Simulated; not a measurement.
**Molecular dynamics, with input and output: GaNH$_{4}$O (part 1 of 5)**

The run: molecular dynamics of GaNH$_{4}$O. Method and program: RKS B3LYP/def2-SVP.

It belongs to a series of runs on one base structure; here: dynamics from the highest image of the converged band. Figures and captions count atoms from 1; the log counts them from 0 in places.

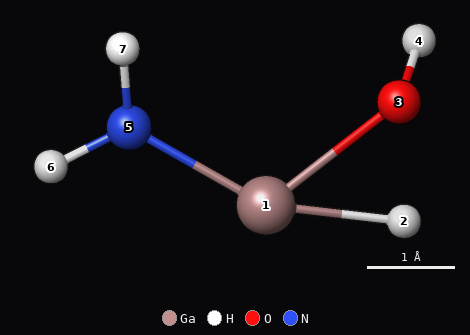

Fig. 1: The input geometry (ball-and-stick view, seen on its broad side; atoms are numbered from 1 in the order of the input). Sticks mark near contacts. Bond lengths as drawn: Ga–H 1.62 Å, Ga–N 1.83 Å, Ga–O 1.99 Å, H–N 1.02 Å and H–O 0.97 Å.

**Input file**
```yaml
crystal:
  periodic: [false, false, false]
  atoms:
    - { symbol: Ga, position_ang: [-0.344098, -0.21034, 0.626874] }
    - { symbol: H, position_ang: [1.034755, -0.421028, 1.454579] }
    - { symbol: O, position_ang: [1.561615, 0.170958, 0.185979] }
    - { symbol: H, position_ang: [2.06043, -0.442737, -0.38246] }
    - { symbol: "N", position_ang: [-1.417198, -0.15548, -0.852325] }
    - { symbol: H, position_ang: [-2.431113, -0.207246, -0.814658] }
    - { symbol: H, position_ang: [-1.102192, 0.313975, -1.699488] }
basis:
  gaussian: { orbitals: def2-SVP }
hamiltonian:
  xc: b3lyp
md:
  timestep: 0.5
  n_steps: 200
  ensemble: nve
  temperature: 100.0
  initial_velocities: maxwell_boltzmann
  seed: 8374
```

Hardware: 2 threads of Arm Neoverse V2, 24 GiB of memory available, shared host.

Command:
```bash
dft run input.yaml --threads 2 --pin off --max-ram 3072MiB --backend cpu --events-out ev --progress --plain --runs-dir out
```

**The program's output**
```
Engine: dft, aarch64-unknown-linux-gnu
Functional definition: B3LYP
  parameter a0 = 0.2
  parameter ax = 0.72
  parameter ac = 0.81
  exchange = (1 - a0 - ax)*slater_x + ax*b88_x + a0*exact_x
  correlation = (1 - ac)*vwn_rpa_c + ac*lyp_c
857 factors; integrals over basis functions are off by at most 3.6e-4 eV
mean field evaluation 1: about -55957.9420 eV, gradient 8.2e1 eV
mean field evaluation 2: about -55892.3131 eV, gradient 1.8e2 eV
mean field evaluation 4: about -55969.4757 eV, gradient 2.5e1 eV
mean field evaluation 8: about -55970.8321 eV, gradient 1.7e-1 eV
mean field evaluation 16: about -55970.8321 eV, gradient 2.0e-5 eV
mean field -55970.83211700 eV, -2056.8901419073 hartree, gradient 2.0e-5 eV, S^2 0.000000; 0 other end points of the search recorded, 0 dependent functions left out
the calculation of the forces begins
reference -55970.83234243 eV, -2056.8901501915 hartree; 25, 25 occupied and 55, 55 virtual orbitals, 857 factors
md step     0: t =     0.00 fs  T =   100.0 K  F+E_penalty+E_count = -55970.83211700 eV  E_kin = 0.064630 eV  conserved = -55970.76748700 eV  (27 SCF iters)
these checks for a lower state are left out or cut short: starts, cluster_reference, orbital_swaps, neighbouring_geometries, increment
857 factors; integrals over basis functions are off by at most 3.6e-4 eV
mean field -55970.82975744 eV, -2056.8900551949 hartree, gradient 5.5e-5 eV, S^2 0.000000; 0 other end points of the search recorded, 0 dependent functions left out
the calculation of the forces begins
reference -55970.82998269 eV, -2056.8900634726 hartree; 25, 25 occupied and 55, 55 virtual orbitals, 857 factors
md step     1: t =     0.50 fs  T =    96.4 K  F+E_penalty+E_count = -55970.82975744 eV  E_kin = 0.062324 eV  conserved = -55970.76743374 eV  (29 SCF iters)
[... from here on the SCF iterations and repeated set-up lines of each step are left out, up to the last step ...]
md step     2: t =     1.00 fs  T =    87.2 K  F+E_penalty+E_count = -55970.82359734 eV  E_kin = 0.056330 eV  conserved = -55970.76726735 eV  (29 SCF iters)
md step     3: t =     1.50 fs  T =    76.1 K  F+E_penalty+E_count = -55970.81625798 eV  E_kin = 0.049192 eV  conserved = -55970.76706595 eV  (26 SCF iters)
md step     4: t =     2.00 fs  T =    68.0 K  F+E_penalty+E_count = -55970.81087318 eV  E_kin = 0.043940 eV  conserved = -55970.76693298 eV  (25 SCF iters)
md step     5: t =     2.50 fs  T =    65.9 K  F+E_penalty+E_count = -55970.80950507 eV  E_kin = 0.042568 eV  conserved = -55970.76693714 eV  (25 SCF iters)
md step     6: t =     3.00 fs  T =    69.7 K  F+E_penalty+E_count = -55970.81209968 eV  E_kin = 0.045031 eV  conserved = -55970.76706893 eV  (25 SCF iters)
md step     7: t =     3.50 fs  T =    76.4 K  F+E_penalty+E_count = -55970.81662236 eV  E_kin = 0.049372 eV  conserved = -55970.76725068 eV  (25 SCF iters)
md step     8: t =     4.00 fs  T =    81.8 K  F+E_penalty+E_count = -55970.82023420 eV  E_kin = 0.052846 eV  conserved = -55970.76738829 eV  (29 SCF iters)
md step     9: t =     4.50 fs  T =    82.5 K  F+E_penalty+E_count = -55970.82074410 eV  E_kin = 0.053323 eV  conserved = -55970.76742150 eV  (28 SCF iters)
md step    10: t =     5.00 fs  T =    77.7 K  F+E_penalty+E_count = -55970.81757019 eV  E_kin = 0.050227 eV  conserved = -55970.76734294 eV  (28 SCF iters)
md step    11: t =     5.50 fs  T =    69.2 K  F+E_penalty+E_count = -55970.81188893 eV  E_kin = 0.044700 eV  conserved = -55970.76718874 eV  (29 SCF iters)
md step    12: t =     6.00 fs  T =    60.4 K  F+E_penalty+E_count = -55970.80607549 eV  E_kin = 0.039054 eV  conserved = -55970.76702147 eV  (26 SCF iters)
md step    13: t =     6.50 fs  T =    55.4 K  F+E_penalty+E_count = -55970.80272212 eV  E_kin = 0.035815 eV  conserved = -55970.76690758 eV  (26 SCF iters)
md step    14: t =     7.00 fs  T =    56.8 K  F+E_penalty+E_count = -55970.80359166 eV  E_kin = 0.036697 eV  conserved = -55970.76689418 eV  (26 SCF iters)
md step    15: t =     7.50 fs  T =    64.8 K  F+E_penalty+E_count = -55970.80888501 eV  E_kin = 0.041897 eV  conserved = -55970.76698783 eV  (26 SCF iters)
md step    16: t =     8.00 fs  T =    77.4 K  F+E_penalty+E_count = -55970.81715010 eV  E_kin = 0.050004 eV  conserved = -55970.76714656 eV  (29 SCF iters)
md step    17: t =     8.50 fs  T =    90.8 K  F+E_penalty+E_count = -55970.82594547 eV  E_kin = 0.058652 eV  conserved = -55970.76729329 eV  (29 SCF iters)
md step    18: t =     9.00 fs  T =   101.6 K  F+E_penalty+E_count = -55970.83304149 eV  E_kin = 0.065694 eV  conserved = -55970.76734772 eV  (28 SCF iters)
md step    19: t =     9.50 fs  T =   108.9 K  F+E_penalty+E_count = -55970.83765773 eV  E_kin = 0.070393 eV  conserved = -55970.76726464 eV  (29 SCF iters)
md step    20: t =    10.00 fs  T =   114.6 K  F+E_penalty+E_count = -55970.84114410 eV  E_kin = 0.074083 eV  conserved = -55970.76706088 eV  (29 SCF iters)
md step    21: t =    10.50 fs  T =   123.6 K  F+E_penalty+E_count = -55970.84669851 eV  E_kin = 0.079885 eV  conserved = -55970.76681360 eV  (29 SCF iters)
md step    22: t =    11.00 fs  T =   141.7 K  F+E_penalty+E_count = -55970.85817584 eV  E_kin = 0.091557 eV  conserved = -55970.76661902 eV  (29 SCF iters)
md step    23: t =    11.50 fs  T =   173.4 K  F+E_penalty+E_count = -55970.87862427 eV  E_kin = 0.112092 eV  conserved = -55970.76653205 eV  (28 SCF iters)
md step    24: t =    12.00 fs  T =   221.1 K  F+E_penalty+E_count = -55970.90945376 eV  E_kin = 0.142923 eV  conserved = -55970.76653121 eV  (28 SCF iters)
md step    25: t =    12.50 fs  T =   285.0 K  F+E_penalty+E_count = -55970.95075861 eV  E_kin = 0.184220 eV  conserved = -55970.76653849 eV  (28 SCF iters)
md step    26: t =    13.00 fs  T =   365.2 K  F+E_penalty+E_count = -55971.00250946 eV  E_kin = 0.236031 eV  conserved = -55970.76647808 eV  (28 SCF iters)
md step    27: t =    13.50 fs  T =   463.3 K  F+E_penalty+E_count = -55971.06575718 eV  E_kin = 0.299425 eV  conserved = -55970.76633172 eV  (28 SCF iters)
md step    28: t =    14.00 fs  T =   583.1 K  F+E_penalty+E_count = -55971.14300578 eV  E_kin = 0.376827 eV  conserved = -55970.76617845 eV  (27 SCF iters)
md step    29: t =    14.50 fs  T =   728.7 K  F+E_penalty+E_count = -55971.23716560 eV  E_kin = 0.470938 eV  conserved = -55970.76622715 eV  (27 SCF iters)
md step    30: t =    15.00 fs  T =   900.1 K  F+E_penalty+E_count = -55971.34860870 eV  E_kin = 0.581752 eV  conserved = -55970.76685636 eV  (27 SCF iters)
md step    31: t =    15.50 fs  T =  1085.2 K  F+E_penalty+E_count = -55971.46992841 eV  E_kin = 0.701352 eV  conserved = -55970.76857675 eV  (27 SCF iters)
md step    32: t =    16.00 fs  T =  1249.7 K  F+E_penalty+E_count = -55971.57934557 eV  E_kin = 0.807686 eV  conserved = -55970.77165937 eV  (27 SCF iters)
md step    33: t =    16.50 fs  T =  1336.4 K  F+E_penalty+E_count = -55971.63876163 eV  E_kin = 0.863694 eV  conserved = -55970.77506716 eV  (27 SCF iters)
md step    34: t =    17.00 fs  T =  1293.8 K  F+E_penalty+E_count = -55971.61146003 eV  E_kin = 0.836158 eV  conserved = -55970.77530185 eV  (27 SCF iters)
md step    35: t =    17.50 fs  T =  1148.6 K  F+E_penalty+E_count = -55971.51122922 eV  E_kin = 0.742348 eV  conserved = -55970.76888098 eV  (27 SCF iters)
md step    36: t =    18.00 fs  T =  1051.7 K  F+E_penalty+E_count = -55971.44042960 eV  E_kin = 0.679716 eV  conserved = -55970.76071334 eV  (27 SCF iters)
md step    37: t =    18.50 fs  T =  1161.3 K  F+E_penalty+E_count = -55971.51274779 eV  E_kin = 0.750524 eV  conserved = -55970.76222409 eV  (27 SCF iters)
md step    38: t =    19.00 fs  T =  1446.1 K  F+E_penalty+E_count = -55971.70643874 eV  E_kin = 0.934645 eV  conserved = -55970.77179328 eV  (27 SCF iters)
md step    39: t =    19.50 fs  T =  1714.3 K  F+E_penalty+E_count = -55971.88570870 eV  E_kin = 1.107930 eV  conserved = -55970.77777903 eV  (27 SCF iters)
md step    40: t =    20.00 fs  T =  1821.5 K  F+E_penalty+E_count = -55971.95433498 eV  E_kin = 1.177267 eV  conserved = -55970.77706768 eV  (27 SCF iters)
md step    41: t =    20.50 fs  T =  1758.6 K  F+E_penalty+E_count = -55971.91005041 eV  E_kin = 1.136569 eV  conserved = -55970.77348146 eV  (28 SCF iters)
md step    42: t =    21.00 fs  T =  1591.1 K  F+E_penalty+E_count = -55971.79844235 eV  E_kin = 1.028326 eV  conserved = -55970.77011663 eV  (27 SCF iters)
md step    43: t =    21.50 fs  T =  1391.5 K  F+E_penalty+E_count = -55971.66719387 eV  E_kin = 0.899339 eV  conserved = -55970.76785508 eV  (27 SCF iters)
md step    44: t =    22.00 fs  T =  1212.5 K  F+E_penalty+E_count = -55971.55014780 eV  E_kin = 0.783629 eV  conserved = -55970.76651835 eV  (27 SCF iters)
md step    45: t =    22.50 fs  T =  1086.7 K  F+E_penalty+E_count = -55971.46810353 eV  E_kin = 0.702360 eV  conserved = -55970.76574367 eV  (27 SCF iters)
md step    46: t =    23.00 fs  T =  1033.9 K  F+E_penalty+E_count = -55971.43346880 eV  E_kin = 0.668179 eV  conserved = -55970.76528944 eV  (28 SCF iters)
md step    47: t =    23.50 fs  T =  1065.3 K  F+E_penalty+E_count = -55971.45360154 eV  E_kin = 0.688516 eV  conserved = -55970.76508590 eV  (27 SCF iters)
md step    48: t =    24.00 fs  T =  1186.0 K  F+E_penalty+E_count = -55971.53172545 eV  E_kin = 0.766494 eV  conserved = -55970.76523189 eV  (27 SCF iters)
md step    49: t =    24.50 fs  T =  1391.6 K  F+E_penalty+E_count = -55971.66536829 eV  E_kin = 0.899367 eV  conserved = -55970.76600174 eV  (27 SCF iters)
md step    50: t =    25.00 fs  T =  1662.4 K  F+E_penalty+E_count = -55971.84227864 eV  E_kin = 1.074430 eV  conserved = -55970.76784910 eV  (26 SCF iters)
md step    51: t =    25.50 fs  T =  1953.8 K  F+E_penalty+E_count = -55972.03404973 eV  E_kin = 1.262758 eV  conserved = -55970.77129209 eV  (27 SCF iters)
md step    52: t =    26.00 fs  T =  2187.1 K  F+E_penalty+E_count = -55972.18987395 eV  E_kin = 1.413541 eV  conserved = -55970.77633334 eV  (27 SCF iters)
md step    53: t =    26.50 fs  T =  2257.9 K  F+E_penalty+E_count = -55972.24018445 eV  E_kin = 1.459308 eV  conserved = -55970.78087660 eV  (27 SCF iters)
md step    54: t =    27.00 fs  T =  2094.6 K  F+E_penalty+E_count = -55972.13287710 eV  E_kin = 1.353739 eV  conserved = -55970.77913858 eV  (27 SCF iters)
md step    55: t =    27.50 fs  T =  1776.9 K  F+E_penalty+E_count = -55971.91537958 eV  E_kin = 1.148433 eV  conserved = -55970.76694625 eV  (27 SCF iters)
md step    56: t =    28.00 fs  T =  1574.1 K  F+E_penalty+E_count = -55971.77334477 eV  E_kin = 1.017357 eV  conserved = -55970.75598753 eV  (27 SCF iters)
md step    57: t =    28.50 fs  T =  1694.7 K  F+E_penalty+E_count = -55971.85782408 eV  E_kin = 1.095255 eV  conserved = -55970.76256884 eV  (24 SCF iters)
md step    58: t =    29.00 fs  T =  2016.2 K  F+E_penalty+E_count = -55972.07917718 eV  E_kin = 1.303046 eV  conserved = -55970.77613124 eV  (27 SCF iters)
md step    59: t =    29.50 fs  T =  2255.7 K  F+E_penalty+E_count = -55972.23848520 eV  E_kin = 1.457885 eV  conserved = -55970.78059998 eV  (27 SCF iters)
md step    60: t =    30.00 fs  T =  2278.3 K  F+E_penalty+E_count = -55972.24963711 eV  E_kin = 1.472470 eV  conserved = -55970.77716719 eV  (26 SCF iters)
md step    61: t =    30.50 fs  T =  2124.9 K  F+E_penalty+E_count = -55972.14553639 eV  E_kin = 1.373309 eV  conserved = -55970.77222721 eV  (26 SCF iters)
md step    62: t =    31.00 fs  T =  1893.3 K  F+E_penalty+E_count = -55971.99231519 eV  E_kin = 1.223657 eV  conserved = -55970.76865779 eV  (29 SCF iters)
md step    63: t =    31.50 fs  T =  1664.2 K  F+E_penalty+E_count = -55971.84220129 eV  E_kin = 1.075583 eV  conserved = -55970.76661801 eV  (26 SCF iters)
md step    64: t =    32.00 fs  T =  1487.2 K  F+E_penalty+E_count = -55971.72674143 eV  E_kin = 0.961206 eV  conserved = -55970.76553572 eV  (26 SCF iters)
md step    65: t =    32.50 fs  T =  1390.1 K  F+E_penalty+E_count = -55971.66335371 eV  E_kin = 0.898390 eV  conserved = -55970.76496410 eV  (27 SCF iters)
md step    66: t =    33.00 fs  T =  1387.3 K  F+E_penalty+E_count = -55971.66137317 eV  E_kin = 0.896630 eV  conserved = -55970.76474324 eV  (27 SCF iters)
md step    67: t =    33.50 fs  T =  1484.3 K  F+E_penalty+E_count = -55971.72425832 eV  E_kin = 0.959288 eV  conserved = -55970.76497014 eV  (26 SCF iters)
md step    68: t =    34.00 fs  T =  1674.3 K  F+E_penalty+E_count = -55971.84808225 eV  E_kin = 1.082117 eV  conserved = -55970.76596534 eV  (27 SCF iters)
md step    69: t =    34.50 fs  T =  1931.9 K  F+E_penalty+E_count = -55972.01685029 eV  E_kin = 1.248617 eV  conserved = -55970.76823333 eV  (27 SCF iters)
md step    70: t =    35.00 fs  T =  2202.3 K  F+E_penalty+E_count = -55972.19562164 eV  E_kin = 1.423375 eV  conserved = -55970.77224646 eV  (26 SCF iters)
md step    71: t =    35.50 fs  T =  2395.0 K  F+E_penalty+E_count = -55972.32553373 eV  E_kin = 1.547911 eV  conserved = -55970.77762252 eV  (27 SCF iters)
md step    72: t =    36.00 fs  T =  2402.2 K  F+E_penalty+E_count = -55972.33389147 eV  E_kin = 1.552546 eV  conserved = -55970.78134539 eV  (26 SCF iters)
md step    73: t =    36.50 fs  T =  2175.4 K  F+E_penalty+E_count = -55972.18318557 eV  E_kin = 1.405944 eV  conserved = -55970.77724179 eV  (27 SCF iters)
md step    74: t =    37.00 fs  T =  1841.3 K  F+E_penalty+E_count = -55971.95423430 eV  E_kin = 1.190017 eV  conserved = -55970.76421718 eV  (26 SCF iters)
md step    75: t =    37.50 fs  T =  1676.4 K  F+E_penalty+E_count = -55971.84057161 eV  E_kin = 1.083477 eV  conserved = -55970.75709488 eV  (25 SCF iters)
md step    76: t =    38.00 fs  T =  1819.6 K  F+E_penalty+E_count = -55971.94204536 eV  E_kin = 1.176036 eV  conserved = -55970.76600921 eV  (25 SCF iters)
md step    77: t =    38.50 fs  T =  2102.8 K  F+E_penalty+E_count = -55972.13592767 eV  E_kin = 1.359042 eV  conserved = -55970.77688528 eV  (26 SCF iters)
md step    78: t =    39.00 fs  T =  2283.4 K  F+E_penalty+E_count = -55972.25475488 eV  E_kin = 1.475733 eV  conserved = -55970.77902226 eV  (26 SCF iters)
md step    79: t =    39.50 fs  T =  2273.7 K  F+E_penalty+E_count = -55972.24522617 eV  E_kin = 1.469517 eV  conserved = -55970.77570899 eV  (26 SCF iters)
md step    80: t =    40.00 fs  T =  2118.5 K  F+E_penalty+E_count = -55972.14093817 eV  E_kin = 1.369177 eV  conserved = -55970.77176108 eV  (25 SCF iters)
md step    81: t =    40.50 fs  T =  1896.7 K  F+E_penalty+E_count = -55971.99464767 eV  E_kin = 1.225838 eV  conserved = -55970.76880973 eV  (26 SCF iters)
md step    82: t =    41.00 fs  T =  1675.0 K  F+E_penalty+E_count = -55971.84938925 eV  E_kin = 1.082554 eV  conserved = -55970.76683495 eV  (26 SCF iters)
md step    83: t =    41.50 fs  T =  1500.6 K  F+E_penalty+E_count = -55971.73539953 eV  E_kin = 0.969854 eV  conserved = -55970.76554506 eV  (26 SCF iters)
md step    84: t =    42.00 fs  T =  1405.3 K  F+E_penalty+E_count = -55971.67301978 eV  E_kin = 0.908250 eV  conserved = -55970.76477011 eV  (27 SCF iters)
md step    85: t =    42.50 fs  T =  1408.2 K  F+E_penalty+E_count = -55971.67461183 eV  E_kin = 0.910121 eV  conserved = -55970.76449100 eV  (28 SCF iters)
md step    86: t =    43.00 fs  T =  1515.8 K  F+E_penalty+E_count = -55971.74450382 eV  E_kin = 0.979668 eV  conserved = -55970.76483606 eV  (26 SCF iters)
md step    87: t =    43.50 fs  T =  1718.7 K  F+E_penalty+E_count = -55971.87691049 eV  E_kin = 1.110809 eV  conserved = -55970.76610129 eV  (26 SCF iters)
md step    88: t =    44.00 fs  T =  1985.0 K  F+E_penalty+E_count = -55972.05166523 eV  E_kin = 1.282934 eV  conserved = -55970.76873165 eV  (26 SCF iters)
md step    89: t =    44.50 fs  T =  2251.9 K  F+E_penalty+E_count = -55972.22845838 eV  E_kin = 1.455385 eV  conserved = -55970.77307299 eV  (26 SCF iters)
md step    90: t =    45.00 fs  T =  2422.6 K  F+E_penalty+E_count = -55972.34419044 eV  E_kin = 1.565738 eV  conserved = -55970.77845220 eV  (26 SCF iters)
md step    91: t =    45.50 fs  T =  2392.9 K  F+E_penalty+E_count = -55972.32788745 eV  E_kin = 1.546534 eV  conserved = -55970.78135309 eV  (26 SCF iters)
md step    92: t =    46.00 fs  T =  2137.1 K  F+E_penalty+E_count = -55972.15669262 eV  E_kin = 1.381183 eV  conserved = -55970.77550977 eV  (26 SCF iters)
md step    93: t =    46.50 fs  T =  1819.3 K  F+E_penalty+E_count = -55971.93751684 eV  E_kin = 1.175837 eV  conserved = -55970.76167988 eV  (26 SCF iters)
md step    94: t =    47.00 fs  T =  1727.8 K  F+E_penalty+E_count = -55971.87343492 eV  E_kin = 1.116709 eV  conserved = -55970.75672561 eV  (25 SCF iters)
md step    95: t =    47.50 fs  T =  1957.3 K  F+E_penalty+E_count = -55972.03295683 eV  E_kin = 1.264971 eV  conserved = -55970.76798591 eV  (26 SCF iters)
md step    96: t =    48.00 fs  T =  2288.2 K  F+E_penalty+E_count = -55972.25772924 eV  E_kin = 1.478870 eV  conserved = -55970.77885907 eV  (27 SCF iters)
md step    97: t =    48.50 fs  T =  2469.7 K  F+E_penalty+E_count = -55972.37624952 eV  E_kin = 1.596173 eV  conserved = -55970.78007605 eV  (26 SCF iters)
md step    98: t =    49.00 fs  T =  2432.2 K  F+E_penalty+E_count = -55972.34792579 eV  E_kin = 1.571904 eV  conserved = -55970.77602151 eV  (26 SCF iters)
md step    99: t =    49.50 fs  T =  2239.1 K  F+E_penalty+E_count = -55972.21871037 eV  E_kin = 1.447159 eV  conserved = -55970.77155132 eV  (25 SCF iters)
md step   100: t =    50.00 fs  T =  1984.1 K  F+E_penalty+E_count = -55972.05059273 eV  E_kin = 1.282342 eV  conserved = -55970.76825122 eV  (26 SCF iters)
md step   101: t =    50.50 fs  T =  1743.5 K  F+E_penalty+E_count = -55971.89292818 eV  E_kin = 1.126811 eV  conserved = -55970.76611687 eV  (26 SCF iters)
md step   102: t =    51.00 fs  T =  1569.3 K  F+E_penalty+E_count = -55971.77909691 eV  E_kin = 1.014247 eV  conserved = -55970.76485011 eV  (26 SCF iters)
md step   103: t =    51.50 fs  T =  1493.4 K  F+E_penalty+E_count = -55971.72945369 eV  E_kin = 0.965197 eV  conserved = -55970.76425667 eV  (26 SCF iters)
md step   104: t =    52.00 fs  T =  1530.7 K  F+E_penalty+E_count = -55971.75360660 eV  E_kin = 0.989295 eV  conserved = -55970.76431170 eV  (27 SCF iters)
md step   105: t =    52.50 fs  T =  1679.3 K  F+E_penalty+E_count = -55971.85051651 eV  E_kin = 1.085341 eV  conserved = -55970.76517579 eV  (27 SCF iters)
md step   106: t =    53.00 fs  T =  1916.9 K  F+E_penalty+E_count = -55972.00609393 eV  E_kin = 1.238897 eV  conserved = -55970.76719684 eV  (26 SCF iters)
md step   107: t =    53.50 fs  T =  2193.5 K  F+E_penalty+E_count = -55972.18847705 eV  E_kin = 1.417682 eV  conserved = -55970.77079525 eV  (28 SCF iters)
md step   108: t =    54.00 fs  T =  2425.2 K  F+E_penalty+E_count = -55972.34333873 eV  E_kin = 1.567418 eV  conserved = -55970.77592067 eV  (27 SCF iters)
md step   109: t =    54.50 fs  T =  2502.8 K  F+E_penalty+E_count = -55972.39823983 eV  E_kin = 1.617586 eV  conserved = -55970.78065431 eV  (26 SCF iters)
md step   110: t =    55.00 fs  T =  2346.0 K  F+E_penalty+E_count = -55972.29603988 eV  E_kin = 1.516205 eV  conserved = -55970.77983453 eV  (27 SCF iters)
md step   111: t =    55.50 fs  T =  2011.6 K  F+E_penalty+E_count = -55972.06934396 eV  E_kin = 1.300081 eV  conserved = -55970.76926298 eV  (27 SCF iters)
md step   112: t =    56.00 fs  T =  1742.2 K  F+E_penalty+E_count = -55971.88381839 eV  E_kin = 1.126002 eV  conserved = -55970.75781673 eV  (27 SCF iters)
```

The B3LYP/def2-SVP dynamics run behind this (7 atoms in its input) needed 3.9 min on 2 threads of Arm Neoverse V2. The machine was shared with other jobs. The program was a development build.
